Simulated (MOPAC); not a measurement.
**Geometry relaxation, with input and output: Si$_{2}$H$_{2}$F$_{3}$ (part 1 of 2)**

- system: Si$_{2}$H$_{2}$F$_{3}$, multiplicity 2, SMILES F[Si](F)(F)[SiH2]
- method: MNDO, unrestricted (MOPAC 23.2.5)

The atoms were displaced at random from an optimised geometry.

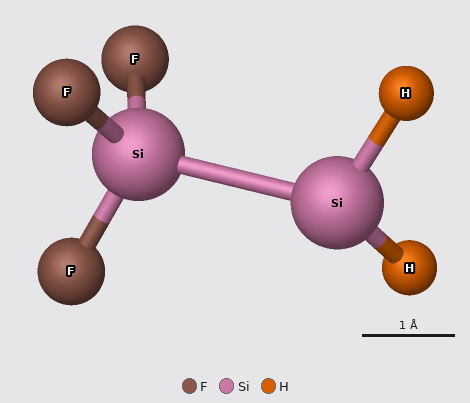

**Figure 1.** The structure as given in the input (ball-and-stick view, seen at a tilt). Bond lengths as drawn: F–Si 1.54 to 1.60 Å, H–Si 1.48 to 1.51 Å and Si–Si 2.34 Å.

### The input (input.mop)
```
MNDO EF GNORM=0.02 CYCLES=300 DISP PRECISE DOUBLET BONDS UHF AUX(PRECISION=9) THREADS=1
F3H2Si2

F      0.541254    -1.107774     1.757847
Si     0.377141    -0.858610     0.196740
F     -0.752453    -1.868797    -0.322449
F      1.688224    -1.207183    -0.525969
Si    -0.152682     1.397421    -0.147217
H     -1.380928     1.842065     0.612058
H     -0.248425     1.748720    -1.582692
```

Command:
```bash
mopac input.mop
```

### What the program printed
```
MOPAC v23.2.5
MNDO CALCULATION RESULTS

 *  MNDO       - The MNDO Hamiltonian to be used
 *  DOUBLET    - SPIN STATE DEFINED AS A DOUBLET
 *  UHF        - UNRESTRICTED HARTREE-FOCK CALCULATION
 *  PRECISE    - TIGHTER CRITERIA TO BE USED
 *  EF         - USE EF ROUTINE FOR MINIMUM SEARCH
 *  THREADS=1  - MULTI-THREADING NOT USED
 *  CYCLES=    - DO A MAXIMUM OF 300 STEPS
 *  GNORM      - EXIT WHEN GRADIENT NORM DROPS BELOW 0.020
 *  AUX        - OUTPUT AUXILIARY INFORMATION
 *  DISP       - PRINT DISPERSION AND HYDROGEN BOND ENERGIES
 *  BONDS      - FINAL BOND-ORDER MATRIX TO BE PRINTED
MNDO EF GNORM=0.02 CYCLES=300 DISP PRECISE DOUBLET BONDS UHF AUX(PRECISION=9) THREADS=1
 F3H2Si2

   ATOM   CHEMICAL          X               Y               Z
  NUMBER   SYMBOL      (ANGSTROMS)     (ANGSTROMS)     (ANGSTROMS)

     1       F          0.54125400  *  -1.10777400  *   1.75784700  *
     2      Si          0.37714100  *  -0.85861000  *   0.19674000  *
     3       F         -0.75245300  *  -1.86879700  *  -0.32244900  *
     4       F          1.68822400  *  -1.20718300  *  -0.52596900  *
     5      Si         -0.15268200  *   1.39742100  *  -0.14721700  *
     6       H         -1.38092800  *   1.84206500  *   0.61205800  *
     7       H         -0.24842500  *   1.74872000  *  -1.58269200  *

          CARTESIAN COORDINATES

    NO.       ATOM           X           Y           Z

     1         F          0.5413     -1.1078      1.7578
     2        Si          0.3771     -0.8586      0.1967
     3         F         -0.7525     -1.8688     -0.3224
     4         F          1.6882     -1.2072     -0.5260
     5        Si         -0.1527      1.3974     -0.1472
     6         H         -1.3809      1.8421      0.6121
     7         H         -0.2484      1.7487     -1.5827

           Empirical Formula: H2 F3 Si2  =     7 atoms

      MOLECULAR POINT GROUP   :   C1

 DOUBLET STATE CALCULATION

          UHF CALCULATION, NO. OF ALPHA ELECTRONS =   16
                           NO. OF BETA  ELECTRONS =   15

          Geometry optimization using EF

          DIAGONAL MATRIX USED AS START HESSIAN
```

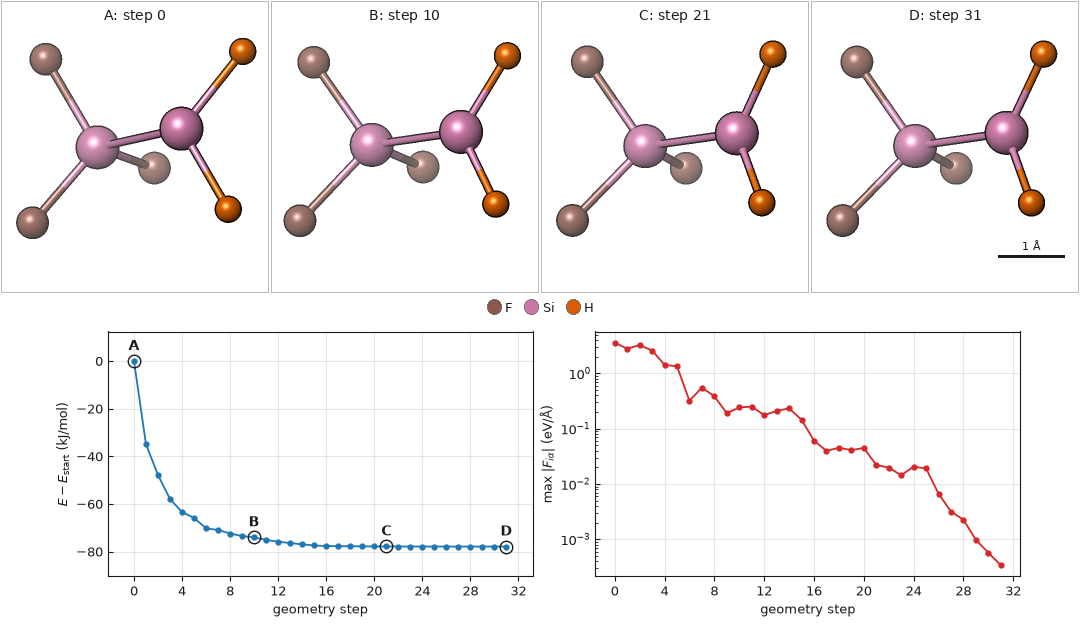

**Figure 2.** Frames of the relaxation (ball-and-stick view, seen at a tilt) above the curves, on which the letters mark them (steps are counted from 0).

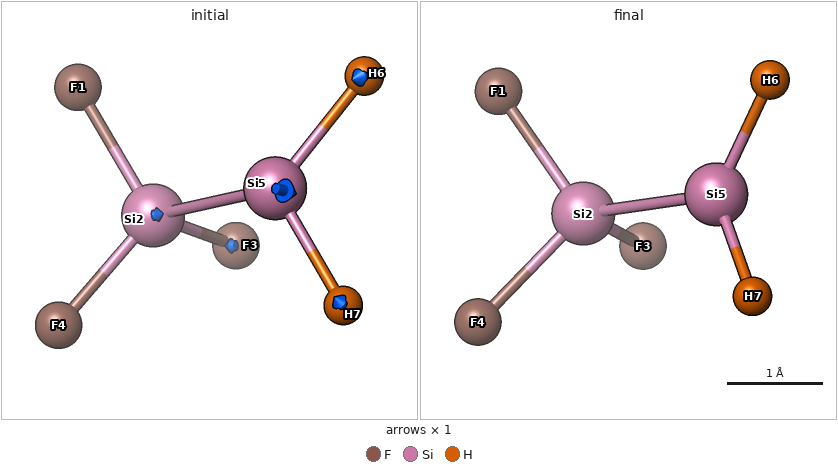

**Figure 3.** Before (left) and after (right) the relaxation, at one scale (ball-and-stick view, seen at a tilt). The blue arrows give the displacements, at true length. The atom that moves furthest after the best rigid fit is Si5 (0.35 Å). By element the largest moves are Si 0.35 Å, H 0.20 Å, F 0.14 Å. Among the contacts that change: Si2–Si5 2.343 → 2.157 Å, Si5–H6 1.511 → 1.369 Å, Si5–H7 1.481 → 1.369 Å, Si2–F4 1.537 → 1.600 Å. Among the angles that change: Si2–Si5–H6 113.2° → 121.8°, F1–Si2–F4 109.8° → 102.0°, F1–Si2–Si5 108.6° → 116.2°. After 31 geometry steps the energy has fallen by 77.9 kJ/mol. Largest force component: 3.6 eV/Å at the start, 0.00034 eV/Å at the end. (Atoms are counted from 1 in the order of the input.)

```
 CYCLE:     1 TIME:   0.008 TIME LEFT:  2.00D  GRAD.:   159.758 HEAT: -226.7208
 CYCLE:     2 TIME:   0.000 TIME LEFT:  2.00D  GRAD.:   124.728 HEAT: -235.0705
 CYCLE:     3 TIME:   0.000 TIME LEFT:  2.00D  GRAD.:   115.281 HEAT: -238.1555
 CYCLE:     4 TIME:   0.008 TIME LEFT:  2.00D  GRAD.:    85.248 HEAT: -240.5707
 CYCLE:     5 TIME:   0.000 TIME LEFT:  2.00D  GRAD.:    64.188 HEAT: -241.8636
 CYCLE:     6 TIME:   0.000 TIME LEFT:  2.00D  GRAD.:    57.352 HEAT: -242.4575
 CYCLE:     7 TIME:   0.008 TIME LEFT:  2.00D  GRAD.:    14.765 HEAT: -243.4989
 CYCLE:     8 TIME:   0.000 TIME LEFT:  2.00D  GRAD.:    23.126 HEAT: -243.6672
 CYCLE:     9 TIME:   0.000 TIME LEFT:  2.00D  GRAD.:    15.670 HEAT: -244.0251
 CYCLE:    10 TIME:   0.000 TIME LEFT:  2.00D  GRAD.:     8.668 HEAT: -244.2649
 CYCLE:    11 TIME:   0.008 TIME LEFT:  2.00D  GRAD.:     7.969 HEAT: -244.4036
 CYCLE:    12 TIME:   0.000 TIME LEFT:  2.00D  GRAD.:     7.982 HEAT: -244.6567
 CYCLE:    13 TIME:   0.000 TIME LEFT:  2.00D  GRAD.:     7.891 HEAT: -244.8406
 CYCLE:    14 TIME:   0.008 TIME LEFT:  2.00D  GRAD.:     7.955 HEAT: -244.9781
 CYCLE:    15 TIME:   0.000 TIME LEFT:  2.00D  GRAD.:     7.929 HEAT: -245.1034
 CYCLE:    16 TIME:   0.000 TIME LEFT:  2.00D  GRAD.:     5.712 HEAT: -245.2184
 CYCLE:    17 TIME:   0.000 TIME LEFT:  2.00D  GRAD.:     3.246 HEAT: -245.2776
 CYCLE:    18 TIME:   0.000 TIME LEFT:  2.00D  GRAD.:     1.960 HEAT: -245.2894
 CYCLE:    19 TIME:   0.008 TIME LEFT:  2.00D  GRAD.:     2.145 HEAT: -245.2994
 CYCLE:    20 TIME:   0.000 TIME LEFT:  2.00D  GRAD.:     1.674 HEAT: -245.3064
 CYCLE:    21 TIME:   0.000 TIME LEFT:  2.00D  GRAD.:     1.458 HEAT: -245.3154
 CYCLE:    22 TIME:   0.000 TIME LEFT:  2.00D  GRAD.:     0.912 HEAT: -245.3205
 CYCLE:    23 TIME:   0.008 TIME LEFT:  2.00D  GRAD.:     0.680 HEAT: -245.3219
 CYCLE:    24 TIME:   0.000 TIME LEFT:  2.00D  GRAD.:     0.642 HEAT: -245.3234
 CYCLE:    25 TIME:   0.000 TIME LEFT:  2.00D  GRAD.:     0.734 HEAT: -245.3248
 CYCLE:    26 TIME:   0.000 TIME LEFT:  2.00D  GRAD.:     0.689 HEAT: -245.3262
 CYCLE:    27 TIME:   0.008 TIME LEFT:  2.00D  GRAD.:     0.334 HEAT: -245.3273
 CYCLE:    28 TIME:   0.000 TIME LEFT:  2.00D  GRAD.:     0.180 HEAT: -245.3275
 CYCLE:    29 TIME:   0.000 TIME LEFT:  2.00D  GRAD.:     0.112 HEAT: -245.3276
 CYCLE:    30 TIME:   0.000 TIME LEFT:  2.00D  GRAD.:     0.044 HEAT: -245.3276
 CYCLE:    31 TIME:   0.000 TIME LEFT:  2.00D  GRAD.:     0.028 HEAT: -245.3276
 CYCLE:    32 TIME:   0.000 TIME LEFT:  2.00D  GRAD.:     0.018 HEAT: -245.3276

     GRADIENT =  0.01800 IS LESS THAN CUTOFF =  0.02000

 -------------------------------------------------------------------------------
 MNDO EF GNORM=0.02 CYCLES=300 DISP PRECISE DOUBLET BONDS UHF AUX(PRECISION=9) THREADS=1
 F3H2Si2

     GEOMETRY OPTIMISED USING EIGENVECTOR FOLLOWING (EF).
     SCF FIELD WAS ACHIEVED

                              MNDO CALCULATION

          FINAL HEAT OF FORMATION =       -245.32764 KCAL/MOL =   -1026.45086 KJ/MOL

          TOTAL ENERGY            =     -37970.52444 KCAL/MOL = ELECTRONIC ENERGY + CORE-CORE REPULSION
          ENERGY OF ATOMS         =      37725.19680 KCAL/MOL
                              SUM =       -245.32764 KCAL/MOL
          DISPERSION ENERGY       =          0.00000 KCAL/MOL
                              SUM =       -245.32764 KCAL/MOL = FINAL HEAT OF FORMATION

          TOTAL ENERGY            =      -1646.55778 EV
          ELECTRONIC ENERGY       =      -3783.35000 EV
          CORE-CORE REPULSION     =       2136.79222 EV
          COSMO AREA              =        127.51 SQUARE ANGSTROMS
          COSMO VOLUME            =        120.15 CUBIC ANGSTROMS

          GRADIENT NORM           =          0.01800          =       0.00680 PER ATOM
          IONIZATION POTENTIAL    =          8.597199 EV
          ALPHA SOMO LUMO (EV)    =         -8.597 -0.841
          BETA  SOMO LUMO (EV)    =        -11.913 -1.166
          NO. OF ALPHA ELECTRONS  =         16
          NO. OF BETA  ELECTRONS  =         15
          MOLECULAR WEIGHT        =        115.1820         POINT GROUP:  Cs

          MOLECULAR DIMENSIONS (Angstroms)

            Atom       Atom       Distance
            H     7    F     1     4.38025
            H     6    F     4     4.01942
            F     3    F     4     2.11604

          SCF CALCULATIONS        =         34

          WALL-CLOCK TIME         =      0.070 SECONDS
          COMPUTATION TIME        =      0.071 SECONDS

   ATOM   CHEMICAL          X               Y               Z
  NUMBER   SYMBOL      (ANGSTROMS)     (ANGSTROMS)     (ANGSTROMS)

     1       F          0.56063319  *  -1.13597678  *   1.71702543  *
     2      Si          0.32096944  *  -0.75101914  *   0.18307221  *
     3       F         -0.69691651  *  -1.89055479  *  -0.29067497  *
     4       F          1.68977664  *  -1.22493362  *  -0.49546974  *
     5      Si         -0.28231875  *   1.28290572  *  -0.20635774  *
     6       H         -1.00914142  *   2.00626433  *   0.70109568  *
     7       H          0.02863210  *   1.91504798  *  -1.38052534  *

                             CARTESIAN COORDINATES

   1    F        0.560633186    -1.135976778     1.717025435
   2   Si        0.320969438    -0.751019143     0.183072209
   3    F       -0.696916509    -1.890554793    -0.290674972
   4    F        1.689776635    -1.224933625    -0.495469743
   5   Si       -0.282318752     1.282905722    -0.206357735
   6    H       -1.009141417     2.006264327     0.701095682
   7    H        0.028632095     1.915047981    -1.380525339

           Empirical Formula: H2 F3 Si2  =     7 atoms

      MOLECULAR POINT GROUP   :   Cs

          ALPHA EIGENVALUES
 -46.75678 -41.75133 -41.74848 -21.61794 -17.12353 -16.89921 -16.89894 -15.74501
 -15.12394 -15.12388 -15.05456 -14.92687 -14.92635 -13.03850 -11.98078  -8.59720
  -0.84063   1.12414   2.04200   2.93606   2.94595   4.14458

           BETA EIGENVALUES
 -46.76330 -41.76278 -41.76195 -20.85554 -17.11644 -16.90527 -16.90289 -15.70973
 -15.14232 -15.14167 -15.05717 -14.92753 -14.92682 -13.05007 -11.91251  -1.16644
  -0.53642   1.33030   2.49564   2.87512   2.88066   4.14152

              NET ATOMIC CHARGES AND DIPOLE CONTRIBUTIONS

  ATOM NO.   TYPE          CHARGE      No. of ELECS.   s-Pop       p-Pop
    1          F          -0.518446        7.5184     1.87125     5.64719
    2         Si           1.542454        2.4575     0.92869     1.52885
    3          F          -0.518569        7.5186     1.87133     5.64724
    4          F          -0.518439        7.5184     1.87125     5.64719
    5         Si           0.375114        3.6249     1.13542     2.48947
    6          H          -0.181026        1.1810     1.18103
    7          H          -0.181087        1.1811     1.18109
 DIPOLE           X         Y         Z       TOTAL
 POINT-CHG.    -1.146     3.925    -0.742     4.156
 HYBRID         0.115    -0.437     0.076     0.459
 SUM           -1.031     3.488    -0.666     3.698

          ATOMIC ORBITAL ELECTRON POPULATIONS

     Atom    s        px        py        pz
    1  F   1.87125   1.96097   1.95541   1.73081
    2 Si   0.92869   0.45261   0.63408   0.44216
    3  F   1.87133   1.86449   1.83816   1.94459
    4  F   1.87125   1.77854   1.94748   1.92116
    5 Si   1.13542   0.92555   0.79681   0.76711
    6  H   1.18103
    7  H   1.18109

                    (SZ)    =    0.500000
                    (S**2)  =    0.762439

          ATOMIC ORBITAL SPIN POPULATIONS

    Atom   Total    s     px     py     pz
         Atomic
    1  F -0.0024 -0.001 -0.000 -0.002  0.000
    2 Si -0.0691 -0.036 -0.003 -0.029 -0.001
    3  F -0.0019 -0.001  0.001 -0.002  0.000
    4  F -0.0024 -0.001  0.000 -0.002  0.000
    5 Si  1.1819  0.063  0.736  0.172  0.211
    6  H -0.0531 -0.053
    7  H -0.0531 -0.053

          BONDING CONTRIBUTION OF EACH ALPHA M.O.

  0.4124  0.2945  0.2948  0.7756  0.2885  0.3173  0.3185  0.3025  0.0323  0.0329
  0.0333  0.1001  0.1003  1.0079  0.8502  0.0025 -0.9898 -0.9081 -1.0553 -0.6965
 -0.6952 -0.8188

          BONDING CONTRIBUTION OF EACH BETA  M.O.

  0.4070  0.2933  0.2933  0.7759  0.2905  0.3178  0.3177  0.3042  0.0299  0.0294
  0.0337  0.1014  0.1015  0.9533  0.8180 -0.0036 -0.9471 -0.8557 -1.0503 -0.6948
 -0.6965 -0.8189

            (VALENCIES)   BOND ORDERS

     1  F     (0.787)     2 Si 0.735     4  F 0.023     3  F 0.023     5 Si 0.018

     2 Si     (3.116)     5 Si 0.920     4  F 0.735     1  F 0.735     3  F 0.734     6  H 0.020     7  H 0.020

     3  F     (0.787)     2 Si 0.734     1  F 0.023     4  F 0.023     5 Si 0.018

     4  F     (0.787)     2 Si 0.735     1  F 0.023     3  F 0.023     5 Si 0.018

     5 Si     (3.838)     6  H 0.950     7  H 0.950     2 Si 0.920     4  F 0.018     1  F 0.018     3  F 0.018

     6  H     (0.967)     5 Si 0.950     2 Si 0.020     7  H 0.010

     7  H     (0.967)     5 Si 0.950     2 Si 0.020     6  H 0.010

 *                    *
 * JOB ENDED NORMALLY *
 *                    *

 TOTAL JOB TIME:             0.07 SECONDS

 == MOPAC DONE ==
```

### Trajectory as extended XYZ (Å, eV, eV/Å), 29 of the 32 frames kept, from step=0 to step=31
```
7
Properties=species:S:1:pos:R:3:forces:R:3 step=0 energy=-9.83154
F     0.5413   -1.1078    1.7578    0.2777  -0.7550   0.2118
Si    0.3771   -0.8586    0.1967   -3.1896   3.6029   0.5142
F    -0.7525   -1.8688   -0.3224    0.4647  -0.2571   0.2282
F     1.6882   -1.2072   -0.5260    2.3992  -1.3497  -1.0039
Si   -0.1527    1.3974   -0.1472   -2.2225  -0.4410  -0.7789
H    -1.3809    1.8421    0.6121    2.0016  -0.5178  -1.0779
H    -0.2484    1.7487   -1.5827    0.2687  -0.2822   1.9065
7
Properties=species:S:1:pos:R:3:forces:R:3 step=1 energy=-10.19362
F     0.5478   -1.1473    1.7724    0.0009  -0.0925  -0.8254
Si    0.3270   -0.7562    0.2284    1.6473  -1.3974  -1.8618
F    -0.7390   -1.8739   -0.3248    1.2220   1.1908   0.7982
F     1.7409   -1.2621   -0.5650   -2.8030   0.8739   1.8407
Si   -0.1721    1.3812   -0.1662   -1.5005  -0.4673   0.6574
H    -1.3399    1.8267    0.5585    1.2327  -0.2639  -0.5628
H    -0.2379    1.7412   -1.4793    0.2007   0.1564  -0.0462
7
Properties=species:S:1:pos:R:3:forces:R:3 step=2 energy=-10.32740
F     0.5581   -1.1695    1.7246   -0.2672   0.7599  -2.2178
Si    0.3306   -0.7405    0.1231    1.9473   0.3440   3.2446
F    -0.7164   -1.8333   -0.2559   -1.0530  -1.1264  -0.7618
F     1.7208   -1.2749   -0.4864   -0.5398   0.1508  -0.0390
Si   -0.1961    1.3633   -0.1415   -0.0806  -0.7533   0.0724
H    -1.2965    1.8132    0.4899   -0.2442   0.2423   0.4701
H    -0.2286    1.7425   -1.4182    0.2375   0.3827  -0.7684
7
Properties=species:S:1:pos:R:3:forces:R:3 step=3 energy=-10.43213
F     0.5557   -1.1554    1.6576    0.4098  -0.5580   2.5955
Si    0.3592   -0.7405    0.1789   -1.0412   0.8875  -1.6179
F    -0.7247   -1.8377   -0.2652    0.0140   0.0565  -0.2748
F     1.6989   -1.2717   -0.4744    0.6756  -0.2426  -0.5276
Si   -0.1999    1.3505   -0.1416   -0.0209  -0.6164  -0.3337
H    -1.2905    1.8167    0.4914   -0.2843   0.2554   0.4850
H    -0.2240    1.7501   -1.4344    0.2470   0.2176  -0.3265
```
